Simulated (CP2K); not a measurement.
**GeH4TeO2 (SMILES [OH][GeH]([OH])[TeH]) at PM3**

Aim: the energy difference between two shapes of GeH4TeO2 at PM3, from 2 runs. 

Program for the calculation: CP2K 2026.2.

2 further runs of the same task are left out: 1 that didn't finish, 1 set aside as unsound or not needed.

**1. The system as given**

GeH4TeO2 has 8 atoms, charge 0, and is taken as a singlet. As SMILES, `[OH][GeH]([OH])[TeH]`. The shape comes from GFN2-xTB, which is rough for such elements, and wasn't checked as a minimum. This is one conformer, not always the lowest.

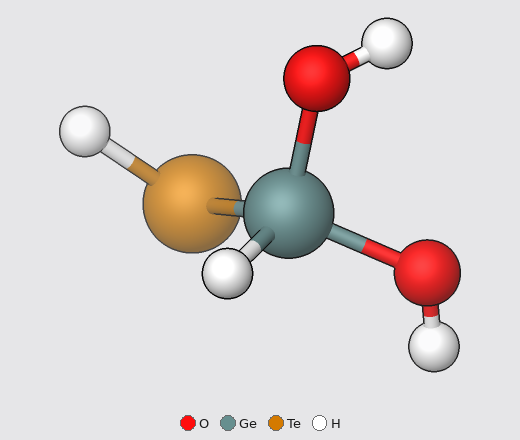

Viewed from a chosen angle; oxygen red, germanium teal, tellurium orange, hydrogen white.

**2. Energy and forces at PM3**

Input file molecule.xyz:

```xyz
8

O     -0.750230     1.187990    -0.954420
Ge    -0.023520     0.226530     0.296250
O      1.694520     0.561310     0.098060
Te    -0.437310    -2.254990     0.026130
H     -0.231420     1.274900    -1.752200
H     -0.511000     0.922400     1.553320
H      2.309900     0.090780     0.653450
H     -2.050950    -2.008920     0.079420
```

Input file gas.inp:

```
&GLOBAL
  PROJECT gas
  RUN_TYPE ENERGY_FORCE
  PRINT_LEVEL MEDIUM
&END GLOBAL

&FORCE_EVAL
  METHOD QUICKSTEP
  &DFT
    CHARGE 0
    MULTIPLICITY 1
    &QS
      METHOD PM3
      EPS_DEFAULT 1.0E-10
      &SE
        &COULOMB
          CUTOFF [angstrom] 50
          RC_RANGE [angstrom] 0
        &END COULOMB
        &EXCHANGE
          CUTOFF [angstrom] 50
          RC_RANGE [angstrom] 0
        &END EXCHANGE
      &END SE
    &END QS
    &POISSON
      PERIODIC NONE
      POISSON_SOLVER ANALYTIC
    &END POISSON
    &SCF
      SCF_GUESS ATOMIC
      EPS_SCF 1.0E-06
      MAX_SCF 30
      &OT ON
        MINIMIZER DIIS
        PRECONDITIONER FULL_SINGLE_INVERSE
      &END OT
      &OUTER_SCF
        EPS_SCF 1.0E-06
        MAX_SCF 8
      &END OUTER_SCF
    &END SCF
    &PRINT
      &MOMENTS
        PERIODIC F
        REFERENCE COM
        MAX_MOMENT 1
      &END MOMENTS
      &MO_CUBES
        NLUMO 3
        NHOMO -1
        WRITE_CUBE F
      &END MO_CUBES
      &HIRSHFELD OFF
      &END HIRSHFELD
    &END PRINT
  &END DFT
  &SUBSYS
    &CELL
      ABC [angstrom] 16.4 15.5 15.3
      PERIODIC NONE
    &END CELL
    &TOPOLOGY
      COORD_FILE_NAME molecule.xyz
      COORD_FILE_FORMAT XYZ
      &CENTER_COORDINATES
      &END CENTER_COORDINATES
    &END TOPOLOGY
  &END SUBSYS
  &PRINT
    &FORCES ON
    &END FORCES
  &END PRINT
&END FORCE_EVAL
```

Launch:

```bash
OMP_NUM_THREADS=1 cp2k.psmp -i gas.inp -o gas.out
```

Standard output, shortened:

```text
CP2K| version string:                                       CP2K version 2026.2
[...]
 GLOBAL| Method name                                                        CP2K
[...]
 GLOBAL| Run type                                                   ENERGY_FORCE
[...]
                             - Atoms:                                          8
[...]
                             - Spherical basis functions:                     20
[...]
 Number of electrons:                                                         26
[...]
     1 OT DIIS     0.80E-01    0.0     0.32772693       -30.0288238255 -3.00E+01
[...]
    16 OT DIIS     0.80E-01    0.0     0.00000078       -33.3486311900 -7.22E-11
  *** SCF run converged in    16 steps ***
  Core-core repulsion energy [eV]:                           1361.14741542053298
  Core Hamiltonian energy [eV]:                             -1485.97348040717179
  Two-electron integral energy [eV]:                        -1565.27267883023796
  Electronic energy [eV]:                                   -2268.60981982229077
  Total energy [eV]:                                         -907.46240440175791
  Atomic reference energy [eV]:                               903.20996033952099
  Heat of formation [kcal/mol]:                               -98.06369746925753
[...]
 SE_DIPOLE| Moment [Debye]         -0.99350397       1.27947905      -1.04677852
 SE_DIPOLE| Derivative [a.u.]       0.00000000       0.00000000       0.00000000
 *** WARNING in qs_scf_post_se.F:140 :: Printing of MO cube files not ***
 *** implemented for Semi-Empirical method.                           ***
 ENERGY| Total FORCE_EVAL ( QS ) energy [hartree]            -33.348631190033764
 FORCES| Atomic forces [hartree/bohr]
 FORCES|   Atom     x               y               z               |f|
 FORCES|      1 -1.34147681E-02  2.55762112E-02 -4.60100835E-02   5.43233501E-02
 FORCES|      2 -7.07793297E-03 -5.74515676E-03  3.66924227E-02   3.78079072E-02
 FORCES|      3  4.10569735E-02 -3.24554016E-03  3.35822113E-03   4.13217407E-02
 FORCES|      4  1.10233548E-02 -2.02446536E-02 -9.16958717E-04   2.30694855E-02
 FORCES|      5 -7.66920387E-03 -1.57023534E-04  6.98348524E-03   1.03735438E-02
 FORCES|      6 -3.87048479E-03 -5.00563331E-03  5.95696563E-03   8.69036576E-03
 FORCES|      7 -5.33031686E-03  6.32486470E-03 -6.81738945E-03   1.07188148E-02
 FORCES|      8 -1.47176217E-02  2.49693139E-03  7.53336959E-04   1.49469252E-02
 FORCES| Sum     5.55111512E-16 -1.66533454E-16  6.10622664E-16
 FORCES| Total atomic force                                       8.41868291E-16
[...]
```

It took 0.6 s on 1 thread of Arm Neoverse V1, shared host.

**3. The distorted shape at the same level**

Input file molecule.xyz:

```xyz
8

O     -0.768931     1.183311    -0.953629
Ge    -0.009336     0.268259     0.242547
O      1.679122     0.584571     0.099084
Te    -0.378560    -2.242502     0.055261
H     -0.325463     1.294169    -1.759588
H     -0.497426     1.017543     1.578020
H      2.323151     0.144708     0.620298
H     -2.052565    -2.088811     0.121987
```

Input file gas.inp:

```
&FORCE_EVAL
    METHOD QS
    &DFT
        &QS
            METHOD PM3
            EPS_DEFAULT 1.0E-10
            &SE
                &COULOMB
                    CUTOFF [angstrom] 50
                    RC_RANGE [angstrom] 0
                &END COULOMB
                &EXCHANGE
                    CUTOFF [angstrom] 50
                    RC_RANGE [angstrom] 0
                &END EXCHANGE
            &END SE
        &END QS
        &POISSON
            PERIODIC NONE
            POISSON_SOLVER ANALYTIC
        &END POISSON
        &SCF
            SCF_GUESS ATOMIC
            EPS_SCF 1.0E-06
            MAX_SCF 30
            &OT
                MINIMIZER DIIS
                PRECONDITIONER FULL_SINGLE_INVERSE
            &END OT
            &OUTER_SCF
                EPS_SCF 1.0E-06
                MAX_SCF 8
            &END OUTER_SCF
        &END SCF
        &PRINT
            &MOMENTS
                PERIODIC F
                REFERENCE COM
                MAX_MOMENT 1
            &END MOMENTS
            &MO_CUBES
                NLUMO 3
                NHOMO -1
                WRITE_CUBE F
            &END MO_CUBES
            &HIRSHFELD OFF
            &END HIRSHFELD
        &END PRINT
    &END DFT
    &SUBSYS
        &CELL
            ABC 16.4 15.5 15.3
            PERIODIC NONE
        &END CELL
        &TOPOLOGY
            COORD_FILE_NAME molecule.xyz
            COORD_FILE_FORMAT XYZ
            &CENTER_COORDINATES
            &END CENTER_COORDINATES
        &END TOPOLOGY
    &END SUBSYS
    &PRINT
        &FORCES ON
        &END FORCES
    &END PRINT
&END FORCE_EVAL

&GLOBAL
    PROJECT_NAME gas
    RUN_TYPE ENERGY_FORCE
    PRINT_LEVEL MEDIUM
&END GLOBAL
```

Launch:

```bash
OMP_NUM_THREADS=1 cp2k.psmp gas.inp > gas.out
```

Standard output, shortened:

```text
CP2K| version string:                                       CP2K version 2026.2
[...]
 GLOBAL| Method name                                                        CP2K
[...]
 GLOBAL| Run type                                                   ENERGY_FORCE
[...]
                             - Atoms:                                          8
[...]
                             - Spherical basis functions:                     20
[...]
 Number of electrons:                                                         26
[...]
     1 OT DIIS     0.80E-01    0.0     0.33001489       -29.9991872523 -3.00E+01
[...]
    16 OT DIIS     0.80E-01    0.0     0.00000086       -33.3385512526 -8.04E-11
  *** SCF run converged in    16 steps ***
  Core-core repulsion energy [eV]:                           1364.85913782182934
  Core Hamiltonian energy [eV]:                             -1489.30216187957421
  Two-electron integral energy [eV]:                        -1565.49018259665127
  Electronic energy [eV]:                                   -2272.04725317790007
  Total energy [eV]:                                         -907.18811535607051
  Atomic reference energy [eV]:                               903.20996033952099
  Heat of formation [kcal/mol]:                               -91.73844131026910
[...]
 *** WARNING in qs_scf_post_se.F:140 :: Printing of MO cube files not ***
 *** implemented for Semi-Empirical method.                           ***
 ENERGY| Total FORCE_EVAL ( QS ) energy [hartree]            -33.338551252646866
 FORCES| Atomic forces [hartree/bohr]
 FORCES|   Atom     x               y               z               |f|
 FORCES|      1 -4.46096940E-02  4.17447311E-02 -4.54947148E-02   7.61735942E-02
 FORCES|      2 -2.09041115E-02 -2.38844747E-02  8.51821327E-02   9.09034968E-02
 FORCES|      3  5.76385393E-02  1.11902489E-02 -9.96773082E-03   5.95548364E-02
 FORCES|      4 -4.68833256E-03 -1.58066279E-02  2.97586017E-04   1.64899517E-02
 FORCES|      5  7.01021134E-03  3.46795816E-03 -2.01587290E-02   2.16227693E-02
 FORCES|      6  1.78879360E-03 -1.49654308E-02 -1.23992479E-02   1.95167940E-02
 FORCES|      7  2.17544850E-03 -2.07893732E-03  2.30871080E-03   3.79271699E-03
 FORCES|      8  1.58914525E-03  3.32532582E-04  2.31993066E-04   1.64005528E-03
 FORCES| Sum    -3.74700271E-16  3.53883589E-16  2.22044605E-16
 FORCES| Total atomic force                                       5.61193099E-16
[...]
```

It took 0.61 s on 1 thread of Arm Neoverse V1, shared host.

**4. What came out**

At PM3:

| quantity | value |
| --- | --- |
| first shape: total energy | -33.34863 Eh |
| first shape: dipole moment | 1.93 D |
| first shape: heat of formation at this unrelaxed shape | -98.1 kcal/mol |
| first shape: largest force on an atom | 2.793 eV/Å |
| distorted shape: total energy | -33.33855 Eh |
| distorted shape: dipole moment | 1.56 D |
| distorted shape: heat of formation at this unrelaxed shape | -91.7 kcal/mol |
| distorted shape: largest force on an atom | 4.674 eV/Å |
| energy change with the atoms displaced | 0.274 eV |

What this shows: With the atoms displaced the energy rises by 0.27 eV (6.3 kcal/mol). The first shape isn't relaxed at this level, so the change isn't measured from a minimum. The largest force (first shape) is 2.79 eV/Å: the shape isn't a stationary point for this species at this level.
